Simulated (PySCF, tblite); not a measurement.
# C₆H₁₂BFO₄, a cluster of ions as drawn: infrared bands, interaction energy, NMR shifts and core binding energies, part 3 of 4

tblite 0.8.0 and PySCF 2.14.0. Atoms count from 0, parts from 1. Earlier steps stand in the parts before.

## Step 6: Core holes by ΔSCF: SCAN, X2C

What the job is given:

```
{"job": {"kind": "xps", "holes": 4}, "charge": 0, "multiplicity": 1, "parts": [{"atoms": "0-14", "charge": 1, "multiplicity": 1}, {"atoms": "15-23", "charge": -1, "multiplicity": 1}]}
F      2.534177     1.182997     0.141469
C      2.116248     0.229157    -0.765855
C      0.879096    -0.474030    -0.234131
C     -0.339464     0.460887    -0.205457
C     -1.415866    -0.145374     0.594026
C     -2.323500    -0.075705     1.535233
C     -2.046164    -1.437559     0.984468
H      2.954022    -0.463184    -0.890893
H      1.921682     0.758926    -1.703609
H      1.091031    -0.827196     0.778000
H      0.668279    -1.343739    -0.857009
H     -0.693982     0.633704    -1.226860
H     -0.067409     1.426561     0.229500
H     -2.862487     0.502471     2.244789
H     -2.758692    -1.953375     0.350249
O     -1.341117    -2.400252     1.719718
B      0.443037     0.341323     3.588052
O      0.870864     1.379617     2.841265
O      0.732452    -0.958110     3.252273
O     -0.296782     0.566410     4.704677
H     -0.621583    -1.955024     2.190955
H      1.436675     1.179860     2.094380
H      0.471080    -1.573495     3.938426
H     -0.461320     1.491143     4.882857
```

Method: delta-SCF UKS SCAN, pcX-2 on the ionised atom, pcseg-1 elsewhere, spin-free X2C.

The log of the run:

```text
ground state, core basis on atom 0 (F), 259 functions
  cycle   1  E = -661.27868797  |g| = 1.26e+00
  cycle   2  E = -660.89300639  |g| = 1.95e+00
  cycle   3  E = -661.55982889  |g| = 2.00e-01
  cycle   4  E = -661.56747529  |g| = 7.64e-02
  cycle   5  E = -661.56856790  |g| = 2.35e-02
  cycle   6  E = -661.56867053  |g| = 6.66e-03
  cycle   7  E = -661.56867769  |g| = 2.42e-03
  cycle   8  E = -661.56867987  |g| = 1.01e-03
  cycle   9  E = -661.56867918  |g| = 3.05e-04
  E(ground) = -661.59779549 Eh
hole in F 1s of atom 0
  cycle   1  E = -635.21406036  |g| = 2.58e+00
  cycle   2  E = -633.34604368  |g| = 2.62e+00
  cycle   3  E = -635.15480415  |g| = 1.34e+00
  cycle   4  E = -636.07179142  |g| = 3.26e-01
  cycle   5  E = -636.08268743  |g| = 2.28e-01
  cycle   6  E = -636.10200109  |g| = 1.03e-01
  cycle   7  E = -636.10668244  |g| = 3.12e-02
  cycle   8  E = -636.10711318  |g| = 9.86e-03
  cycle   9  E = -636.10715639  |g| = 3.46e-03
  cycle  10  E = -636.10716291  |g| = 6.39e-04
  cycle  11  E = -636.10716313  |g| = 2.68e-04
  E(ion) = -636.14241189 Eh   <S^2> = 0.7570   hole on atom = 1.000   binding energy = 692.676 eV
ground state, core basis on atom 6 (C), 259 functions
  cycle   1  E = -661.52846908  |g| = 7.88e-02
  cycle   2  E = -661.52762743  |g| = 9.14e-02
  cycle   3  E = -661.52885102  |g| = 2.43e-02
  cycle   4  E = -661.52893722  |g| = 6.88e-03
  cycle   5  E = -661.52894804  |g| = 2.19e-03
  cycle   6  E = -661.52894941  |g| = 4.63e-04
  E(ground) = -661.55568783 Eh
hole in C 1s of atom 6
  cycle   1  E = -650.23285464  |g| = 1.51e+00
  cycle   2  E = -648.18522961  |g| = 2.41e+00
  cycle   3  E = -650.61060948  |g| = 6.57e-01
  cycle   4  E = -650.73798420  |g| = 4.06e-01
  cycle   5  E = -650.79685589  |g| = 1.15e-01
  cycle   6  E = -650.80103407  |g| = 4.91e-02
  cycle   7  E = -650.80194289  |g| = 1.85e-02
  cycle   8  E = -650.80207063  |g| = 1.17e-02
  cycle   9  E = -650.80214314  |g| = 4.25e-03
  cycle  10  E = -650.80215465  |g| = 2.51e-03
  cycle  11  E = -650.80215876  |g| = 1.24e-03
  cycle  12  E = -650.80215813  |g| = 4.92e-04
  E(ion) = -650.82733548 Eh   <S^2> = 0.7747   hole on atom = 1.000   binding energy = 291.933 eV
ground state, core basis on atom 15 (O), 259 functions
  cycle   1  E = -661.55380643  |g| = 9.47e-02
  cycle   2  E = -661.55343374  |g| = 5.21e-02
  cycle   3  E = -661.55329235  |g| = 5.96e-02
  cycle   4  E = -661.55396081  |g| = 2.90e-03
  cycle   5  E = -661.55396341  |g| = 1.06e-03
  cycle   6  E = -661.55396602  |g| = 3.53e-04
  E(ground) = -661.57913942 Eh
hole in O 1s of atom 15
  cycle   1  E = -640.97297562  |g| = 2.22e+00
  cycle   2  E = -640.12536551  |g| = 2.40e+00
  cycle   3  E = -641.62786199  |g| = 6.21e-01
  cycle   4  E = -641.71928521  |g| = 3.93e-01
  cycle   5  E = -641.79052355  |g| = 6.94e-02
  cycle   6  E = -641.79177304  |g| = 3.49e-02
  cycle   7  E = -641.79225272  |g| = 9.31e-03
  cycle   8  E = -641.79228056  |g| = 4.53e-03
  cycle   9  E = -641.79229016  |g| = 2.02e-03
  cycle  10  E = -641.79229150  |g| = 9.13e-04
  cycle  11  E = -641.79229250  |g| = 3.16e-04
  E(ion) = -641.81796726 Eh   <S^2> = 0.7627   hole on atom = 1.000   binding energy = 537.729 eV
ground state, core basis on atom 17 (O), 259 functions
  cycle   1  E = -661.55301827  |g| = 1.02e-01
  cycle   2  E = -661.55209016  |g| = 8.75e-02
  cycle   3  E = -661.55294373  |g| = 5.21e-02
  cycle   4  E = -661.55342551  |g| = 5.30e-03
  cycle   5  E = -661.55343334  |g| = 1.46e-03
  cycle   6  E = -661.55343200  |g| = 5.61e-04
  cycle   7  E = -661.55343228  |g| = 1.01e-04
  E(ground) = -661.57817990 Eh
hole in O 1s of atom 17
  cycle   1  E = -640.94209622  |g| = 2.22e+00
  cycle   2  E = -638.73878147  |g| = 2.60e+00
  cycle   3  E = -641.23852812  |g| = 1.05e+00
  cycle   4  E = -641.67858010  |g| = 4.13e-01
  cycle   5  E = -641.72635553  |g| = 1.94e-01
  cycle   6  E = -641.73982533  |g| = 7.94e-02
  cycle   7  E = -641.74249689  |g| = 2.76e-02
  cycle   8  E = -641.74282223  |g| = 1.05e-02
  cycle   9  E = -641.74287708  |g| = 3.25e-03
  cycle  10  E = -641.74288193  |g| = 1.17e-03
  cycle  11  E = -641.74288157  |g| = 4.72e-04
  E(ion) = -641.76786122 Eh   <S^2> = 0.7604   hole on atom = 1.000   binding energy = 539.066 eV

== part 1 alone, relaxed ==
ground state, core basis on atom 0 (F), 169 functions
  cycle   1  E = -332.88972062  |g| = 5.83e-01
  cycle   2  E = -332.65308264  |g| = 1.28e+00
  cycle   3  E = -332.94424864  |g| = 1.58e-01
  cycle   4  E = -332.94873240  |g| = 7.33e-02
  cycle   5  E = -332.94991853  |g| = 2.78e-02
  cycle   6  E = -332.95010607  |g| = 9.05e-03
  cycle   7  E = -332.95012620  |g| = 2.72e-03
  cycle   8  E = -332.95012646  |g| = 8.44e-04
  cycle   9  E = -332.95012740  |g| = 1.57e-04
  E(ground) = -332.96021614 Eh
hole in F 1s of atom 0
  cycle   1  E = -306.48056070  |g| = 2.58e+00
  cycle   2  E = -306.41177369  |g| = 2.14e+00
  cycle   3  E = -307.33797660  |g| = 3.17e-01
  cycle   4  E = -307.35945524  |g| = 1.24e-01
  cycle   5  E = -307.36687919  |g| = 3.35e-02
  cycle   6  E = -307.36735353  |g| = 1.20e-02
  cycle   7  E = -307.36741575  |g| = 5.06e-03
  cycle   8  E = -307.36742809  |g| = 1.08e-03
  cycle   9  E = -307.36742874  |g| = 4.45e-04
  E(ion) = -307.38390241 Eh   <S^2> = 0.7570   hole on atom = 1.000   binding energy = 695.967 eV
ground state, core basis on atom 6 (C), 169 functions
  cycle   1  E = -332.90842956  |g| = 8.23e-02
  cycle   2  E = -332.90735451  |g| = 1.01e-01
  cycle   3  E = -332.90891553  |g| = 2.31e-02
  cycle   4  E = -332.90900367  |g| = 4.68e-03
  cycle   5  E = -332.90900891  |g| = 1.21e-03
  cycle   6  E = -332.90901034  |g| = 3.68e-04
  E(ground) = -332.91802731 Eh
hole in C 1s of atom 6
  cycle   1  E = -321.36600805  |g| = 1.50e+00
  cycle   2  E = -315.06496028  |g| = 3.13e+00
  cycle   3  E = -321.16755033  |g| = 1.31e+00
  cycle   4  E = -321.85492697  |g| = 3.79e-01
  cycle   5  E = -320.76265092  |g| = 1.05e+00
  cycle   6  E = -321.91100393  |g| = 1.96e-01
  cycle   7  E = -321.80294864  |g| = 3.88e-01
  cycle   8  E = -321.92276181  |g| = 1.64e-01
  cycle   9  E = -321.94144100  |g| = 7.09e-02
  cycle  10  E = -321.88104255  |g| = 2.78e-01
  cycle  11  E = -321.91180545  |g| = 2.05e-01
  cycle  12  E = -321.89388505  |g| = 2.48e-01
  cycle  13  E = -321.88973806  |g| = 2.56e-01
  cycle  14  E = -321.93729159  |g| = 1.02e-01
  cycle  15  E = -321.94387622  |g| = 4.41e-02
  cycle  16  E = -321.93987078  |g| = 8.27e-02
  cycle  17  E = -321.94474958  |g| = 2.84e-02
  cycle  18  E = -321.94509260  |g| = 1.85e-02
  cycle  19  E = -321.94533807  |g| = 6.07e-03
  cycle  20  E = -321.94535611  |g| = 4.33e-03
  cycle  21  E = -321.94536852  |g| = 1.97e-03
  cycle  22  E = -321.94536434  |g| = 2.79e-03
  cycle  23  E = -321.94537053  |g| = 1.34e-03
  cycle  24  E = -321.94537158  |g| = 3.60e-04
  E(ion) = -321.95305581 Eh   <S^2> = 1.0479   hole on atom = 1.000   binding energy = 298.372 eV

== part 2 alone, relaxed ==
ground state, core basis on atom 0 (O), 121 functions
  cycle   1  E = -328.08669413  |g| = 1.36e+00
  cycle   2  E = -327.54281200  |g| = 2.19e+00
  cycle   3  E = -328.42545899  |g| = 1.17e-01
  cycle   4  E = -328.42620688  |g| = 9.03e-02
  cycle   5  E = -328.42758731  |g| = 1.07e-02
  cycle   6  E = -328.42760173  |g| = 3.61e-03
  cycle   7  E = -328.42760276  |g| = 1.20e-03
  cycle   8  E = -328.42760365  |g| = 4.18e-04
  E(ground) = -328.43928162 Eh
hole in O 1s of atom 0
  cycle   1  E = -308.07558596  |g| = 2.22e+00
  cycle   2  E = -307.47459654  |g| = 2.26e+00
  cycle   3  E = -308.76285564  |g| = 5.76e-01
  cycle   4  E = -308.82411005  |g| = 3.77e-01
  cycle   5  E = -308.87391103  |g| = 5.07e-02
  cycle   6  E = -308.87460292  |g| = 2.17e-02
  cycle   7  E = -308.87476237  |g| = 6.94e-03
  cycle   8  E = -308.87478132  |g| = 1.95e-03
  cycle   9  E = -308.87478240  |g| = 6.28e-04
  cycle  10  E = -308.87478317  |g| = 1.52e-04
  E(ion) = -308.88714722 Eh   <S^2> = 0.7614   hole on atom = 1.000   binding energy = 532.041 eV
ground state, core basis on atom 2 (O), 121 functions
  cycle   1  E = -328.42746335  |g| = 9.47e-02
  cycle   2  E = -328.42721807  |g| = 4.79e-02
  cycle   3  E = -328.42713865  |g| = 5.24e-02
  cycle   4  E = -328.42761446  |g| = 2.08e-03
  cycle   5  E = -328.42761541  |g| = 7.38e-04
  cycle   6  E = -328.42761607  |g| = 1.40e-04
  E(ground) = -328.43925225 Eh
hole in O 1s of atom 2
  cycle   1  E = -308.07523648  |g| = 2.22e+00
  cycle   2  E = -307.46759246  |g| = 2.26e+00
  cycle   3  E = -308.76175591  |g| = 5.79e-01
  cycle   4  E = -308.82357027  |g| = 3.78e-01
  cycle   5  E = -308.87375616  |g| = 5.13e-02
  cycle   6  E = -308.87446344  |g| = 2.22e-02
  cycle   7  E = -308.87463096  |g| = 7.05e-03
  cycle   8  E = -308.87465139  |g| = 2.10e-03
  cycle   9  E = -308.87465221  |g| = 6.48e-04
  cycle  10  E = -308.87465325  |g| = 1.30e-04
  E(ion) = -308.88740090 Eh   <S^2> = 0.7617   hole on atom = 1.000   binding energy = 532.033 eV
```

It took 2.3 min on 1 thread of Arm Neoverse V1, shared host; peak memory 1.1 GiB.

The holes in one table. −ε is the ground-state orbital energy:

```csv
hole,stands for,ΔSCF (eV),−ε (eV),⟨S²⟩
F1s on F0,F0,692.68,666.7,0.757
C1s on C6,C6,291.93,275.0,0.775
O1s on O15,O15,537.73,516.0,0.763
O1s on O17,O17,539.07,516.9,0.760
```

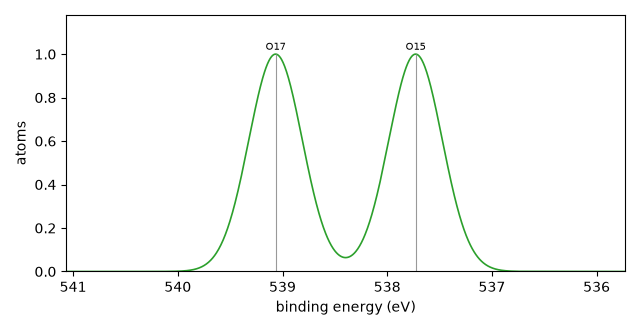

The O1s photoelectron lines, weighted by the number of atoms. Only 2 of the 4 O atoms are covered by sound results. Lines are broadened to a width of 0.60 eV (Gaussian).

## Step 7: Shielding tensors: BLYP/pcSseg-0

Same as in step 6 but for these lines:

```diff
@@ -1,2 +1,2 @@
-{"job": {"kind": "xps", "holes": 4}, "charge": 0, "multiplicity": 1, "parts": [{"atoms": "0-14", "charge": 1, "multiplicity": 1}, {"atoms": "15-23", "charge": -1, "multiplicity": 1}]}
+{"job": {"kind": "nmr", "xc": "BLYP", "basis": "pcSseg-0", "pop": false}, "charge": 0, "multiplicity": 1, "parts": [{"atoms": "0-14", "charge": 1, "multiplicity": 1}, {"atoms": "15-23", "charge": -1, "multiplicity": 1}]}
 F      2.534177     1.182997     0.141469
```

With the program's defaults for keys left out, this is: GIAO BLYP/pcSseg-0 NMR shielding, non-relativistic, gas phase.

The log of the run:

```text
coarse grid: 20472 points
cycle   1  E = -659.6385123760  dE =  1.648e+00  |g| = 1.392e+00  |ddm| = 4.925e+00
cycle   2  E = -658.7873238548  dE =  8.512e-01  |g| = 2.526e+00  |ddm| = 3.833e+00
cycle   3  E = -659.9337376624  dE = -1.146e+00  |g| = 4.546e-01  |ddm| = 2.993e+00
cycle   4  E = -659.9802602542  dE = -4.652e-02  |g| = 9.481e-02  |ddm| = 7.420e-01
cycle   5  E = -659.9814284749  dE = -1.168e-03  |g| = 4.585e-02  |ddm| = 1.357e-01
cycle   6  E = -659.9818696950  dE = -4.412e-04  |g| = 1.740e-02  |ddm| = 6.874e-02
cycle   7  E = -659.9819338778  dE = -6.418e-05  |g| = 7.228e-03  |ddm| = 2.635e-02
cycle   8  E = -659.9819469833  dE = -1.311e-05  |g| = 1.612e-03  |ddm| = 1.122e-02
cycle   9  E = -659.9819475166  dE = -5.333e-07  |g| = 6.126e-04  |ddm| = 2.273e-03
final grid: 199360 points
cycle  10  E = -659.8098544488  dE = -1.064e-04  |g| = 1.175e-02  |ddm| = 6.814e-02
cycle  11  E = -659.8098172749  dE =  3.717e-05  |g| = 1.839e-02  |ddm| = 2.730e-02
cycle  12  E = -659.8098792134  dE = -6.194e-05  |g| = 3.176e-03  |ddm| = 1.702e-02
cycle  13  E = -659.8098814023  dE = -2.189e-06  |g| = 1.002e-03  |ddm| = 4.604e-03
cycle  14  E = -659.8098816546  dE = -2.523e-07  |g| = 2.479e-04  |ddm| = 1.421e-03
cycle  15  E = -659.8098816664  dE = -1.174e-08  |g| = 8.717e-05  |ddm| = 3.083e-04
cycle  16  E = -659.8098816678  dE = -1.428e-09  |g| = 2.415e-05  |ddm| = 1.013e-04
cycle  17  E = -659.8098816679  dE = -1.241e-10  |g| = 4.550e-06  |ddm| = 3.177e-05
converged SCF energy = -659.8098816679

GIAO shielding tensors (ppm)
atom      isotropic    diamagn.    paramagn.     s11        s22        s33       span
  0 F      431.686     473.008     -41.322    370.277    437.189    487.591    117.314
  1 C       93.835     244.185    -150.350     53.851     78.908    148.747     94.896
  2 C      151.078     250.197     -99.119    135.239    148.815    169.178     33.939
  3 C      157.728     245.566     -87.838    136.779    164.671    171.735     34.956
  4 C       37.695     256.907    -219.213    -86.276     18.162    181.198    267.473
  5 C       56.901     268.690    -211.789    -57.446     42.294    185.855    243.301
  6 C      131.377     256.096    -124.719     75.073     96.735    222.322    147.249
  7 H       27.947      28.659      -0.712     23.175     28.007     32.660      9.485
  8 H       28.295      29.321      -1.026     23.728     28.366     32.790      9.062
  9 H       30.547      34.959      -4.412     26.804     29.671     35.167      8.363
 10 H       31.069      33.433      -2.363     26.898     30.261     36.049      9.151
 11 H       30.798      31.659      -0.860     26.481     28.783     37.131     10.650
 12 H       30.082      33.606      -3.524     28.048     29.900     32.299      4.251
 13 H       26.276      34.633      -8.357     22.408     26.327     30.093      7.685
 14 H       28.980      32.652      -3.672     23.720     27.078     36.141     12.420
 15 O      252.834     400.898    -148.064    187.606    266.719    304.177    116.571
 16 B       86.487     194.492    -108.006     75.251     87.343     96.866     21.615
 17 O      246.654     406.857    -160.203    157.855    283.909    298.199    140.344
 18 O      250.659     386.507    -135.847    188.124    279.060    284.794     96.669
 19 O      246.574     395.813    -149.239    163.869    280.190    295.662    131.793
 20 H       32.557      33.851      -1.294     23.847     28.057     45.766     21.920
 21 H       29.421      35.883      -6.462     21.788     25.931     40.545     18.757
 22 H       31.029      27.124       3.905     25.679     27.431     39.976     14.297
 23 H       29.970      30.134      -0.164     24.637     25.834     39.439     14.802

== part 1 alone, relaxed ==
coarse grid: 12568 points
cycle   1  E = -332.0654655206  dE =  1.030e+00  |g| = 5.047e-01  |ddm| = 3.902e+00
cycle   2  E = -325.0171499265  dE =  7.048e+00  |g| = 3.971e+00  |ddm| = 4.039e+00
cycle   3  E = -332.0893168653  dE = -7.072e+00  |g| = 3.296e-01  |ddm| = 3.922e+00
cycle   4  E = -332.1156944490  dE = -2.638e-02  |g| = 1.284e-01  |ddm| = 6.047e-01
cycle   5  E = -332.1195296110  dE = -3.835e-03  |g| = 2.935e-02  |ddm| = 1.680e-01
cycle   6  E = -332.1196952287  dE = -1.656e-04  |g| = 1.535e-02  |ddm| = 5.660e-02
cycle   7  E = -332.1197442544  dE = -4.903e-05  |g| = 5.347e-03  |ddm| = 2.065e-02
cycle   8  E = -332.1197515269  dE = -7.273e-06  |g| = 9.754e-04  |ddm| = 6.845e-03
final grid: 121832 points
cycle   9  E = -332.0541647718  dE = -2.694e-05  |g| = 5.706e-03  |ddm| = 3.127e-02
cycle  10  E = -332.0541579498  dE =  6.822e-06  |g| = 7.697e-03  |ddm| = 1.516e-02
cycle  11  E = -332.0541717860  dE = -1.384e-05  |g| = 1.880e-03  |ddm| = 9.556e-03
cycle  12  E = -332.0541727228  dE = -9.368e-07  |g| = 1.977e-04  |ddm| = 2.186e-03
cycle  13  E = -332.0541727317  dE = -8.837e-09  |g| = 7.076e-05  |ddm| = 3.431e-04
cycle  14  E = -332.0541727331  dE = -1.427e-09  |g| = 1.210e-05  |ddm| = 1.324e-04
cycle  15  E = -332.0541727331  dE = -3.206e-11  |g| = 5.598e-06  |ddm| = 2.002e-05
converged SCF energy = -332.0541727331

GIAO shielding tensors (ppm)
atom      isotropic    diamagn.    paramagn.     s11        s22        s33       span
  0 F      413.129     474.659     -61.531    335.542    431.709    472.135    136.593
  1 C       98.876     240.834    -141.957     63.436     79.636    153.557     90.121
  2 C      150.669     245.791     -95.122    133.976    151.012    167.020     33.045
  3 C      152.305     246.456     -94.150    131.545    157.346    168.024     36.479
  4 C      -20.515     259.292    -279.808   -192.253    -66.463    197.171    389.423
  5 C       -1.128     271.899    -273.027   -127.860    -75.873    200.348    328.208
  6 C        0.347     261.178    -260.832   -126.278    -76.127    203.445    329.722
  7 H       27.505      26.661       0.845     23.368     27.158     31.989      8.620
  8 H       28.020      27.210       0.810     23.790     27.787     32.482      8.692
  9 H       30.254      31.428      -1.174     25.460     29.690     35.611     10.152
 10 H       30.641      30.734      -0.093     26.788     29.164     35.972      9.184
 11 H       29.266      28.796       0.469     24.729     28.353     34.715      9.986
 12 H       28.650      27.941       0.709     22.600     29.854     33.496     10.896
 13 H       23.264      29.506      -6.242     20.039     24.698     25.054      5.016
 14 H       23.237      27.870      -4.633     19.486     24.886     25.339      5.854

== part 2 alone, relaxed ==
coarse grid: 7912 points
cycle   1  E = -327.2314842534  dE =  7.170e-01  |g| = 1.481e+00  |ddm| = 2.748e+00
cycle   2  E = -326.5493940327  dE =  6.821e-01  |g| = 2.407e+00  |ddm| = 3.881e+00
cycle   3  E = -327.6136942493  dE = -1.064e+00  |g| = 7.412e-02  |ddm| = 2.743e+00
cycle   4  E = -327.6146779982  dE = -9.837e-04  |g| = 3.060e-02  |ddm| = 1.033e-01
cycle   5  E = -327.6149694517  dE = -2.915e-04  |g| = 2.169e-03  |ddm| = 4.305e-02
cycle   6  E = -327.6149700258  dE = -5.741e-07  |g| = 1.609e-03  |ddm| = 3.095e-03
final grid: 77528 points
cycle   7  E = -327.4997814264  dE = -5.688e-05  |g| = 1.167e-02  |ddm| = 2.555e-02
cycle   8  E = -327.4997405068  dE =  4.092e-05  |g| = 1.947e-02  |ddm| = 2.345e-02
cycle   9  E = -327.4998041159  dE = -6.361e-05  |g| = 7.363e-04  |ddm| = 1.550e-02
cycle  10  E = -327.4998041874  dE = -7.148e-08  |g| = 4.243e-04  |ddm| = 9.472e-04
cycle  11  E = -327.4998042174  dE = -3.000e-08  |g| = 6.017e-05  |ddm| = 3.847e-04
cycle  12  E = -327.4998042184  dE = -1.005e-09  |g| = 4.822e-06  |ddm| = 8.027e-05
cycle  13  E = -327.4998042184  dE = -4.718e-12  |g| = 3.533e-06  |ddm| = 7.290e-06
converged SCF energy = -327.4998042184

GIAO shielding tensors (ppm)
atom      isotropic    diamagn.    paramagn.     s11        s22        s33       span
  0 O      279.165     395.329    -116.163    231.657    282.395    323.444     91.787
  1 B       97.364     188.628     -91.264     92.827     92.848    106.417     13.590
  2 O      279.064     395.328    -116.264    231.658    282.079    323.454     91.796
  3 O      279.269     395.335    -116.066    231.819    282.384    323.604     91.785
  4 O      279.238     395.318    -116.080    231.946    282.176    323.591     91.645
  5 H       34.521      33.216       1.306     28.229     31.789     43.547     15.318
  6 H       34.532      33.214       1.319     28.245     31.784     43.567     15.322
  7 H       34.524      33.219       1.305     28.224     31.793     43.553     15.329
  8 H       34.531      33.211       1.320     28.236     31.786     43.571     15.335
```

Run time: 51 s. Hardware: 1 thread of Arm Neoverse V1, shared host; peak memory 0.92 GiB.

In short: δ C4 148.9, C5 129.7, C1 92.7, C6 55.2, H13 6.96, H7 5.29 ppm.

(Continued in part 4 of 4.)
